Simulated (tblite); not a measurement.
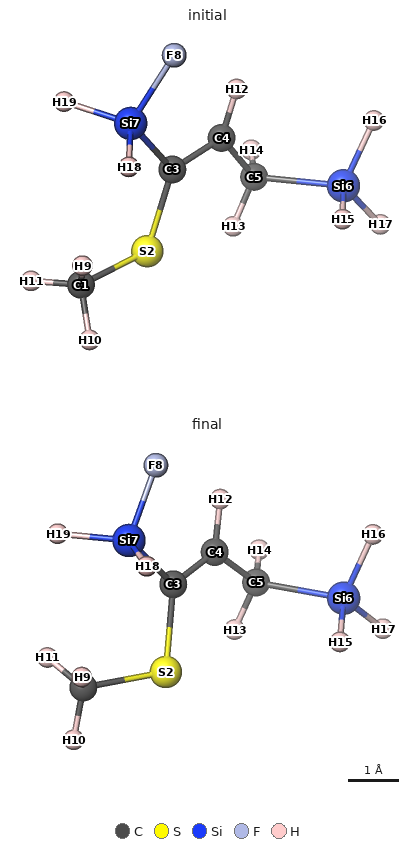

The structure of C$_{4}$H$_{11}$FSSi$_{2}$ before (top) and after (bottom) a relaxation, at one scale.

Style: ball-and-stick. Shown at a tilt.

These are results of GFN2-xTB geometry optimisation, gas phase (tblite 0.8.0), not measurements. 

**What changed between the two?**

Over 96 geometry steps the energy falls by 0.755 eV. H11 moves most after the best rigid fit: 0.73 Å. By element the largest moves are H 0.73 Å, S 0.58 Å, F 0.54 Å, C 0.22 Å, Si 0.18 Å. Some distances before and after: Si7–F8 1.695 → 1.611 Å, C1–H10 1.132 → 1.086 Å, C5–Si6 1.870 → 1.914 Å, C1–S2 1.774 → 1.817 Å. Among the angles between lasting bonds that change: C1–S2–C3 114.7° → 102.5°, C3–C4–C5 115.0° → 126.1°, C5–C4–H12 123.9° → 116.1°. Among other motions, groups turn about C1–S2 by about 40°, S2–C3 by about 30°, C4–C5 by about 25°. The run took 1.6 s on 1 thread of Arm Neoverse N1, with other jobs on the host.
